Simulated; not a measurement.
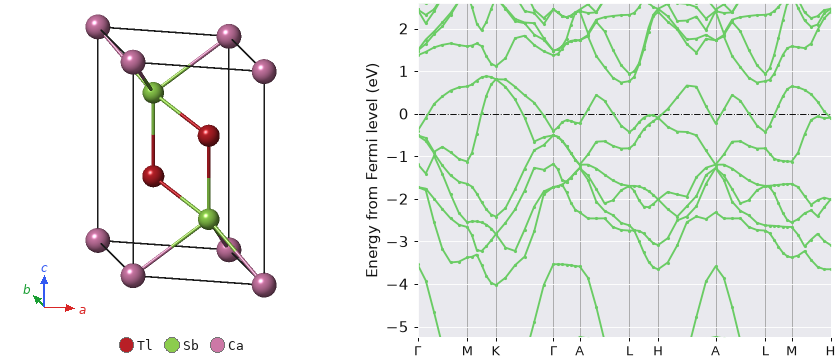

Band structure, beside the structure. Energies are counted from the Fermi level. The path runs straight from each named point to the next. The path has few k points, so lines between them are rough.

Structure: CaTl₂Sb₂, space group P-3m1 (No. 164), 5 atoms in the cell.

DFT with PBE, PAW plane waves, no spin polarisation, 8×8×5 k mesh.

**Metal, semiconductor or insulator?**

A metal: bands cross the Fermi level along this path.

**Which levels at Γ lie nearest to the Fermi level?**

At Γ the nearest levels lie 0.41 eV below and 1.37 eV above the Fermi level.

The structure was built from a prototype or by substitution, so it need not be a known phase. The atoms aren't at rest in this cell (largest force 0.9 eV/Å), so the relaxed material can differ. Spin-orbit coupling is left out, which matters for Tl.

Time and hardware: the run behind this (5 atoms in its input) took 37 s on one thread (processor not recorded). The program was a development build.
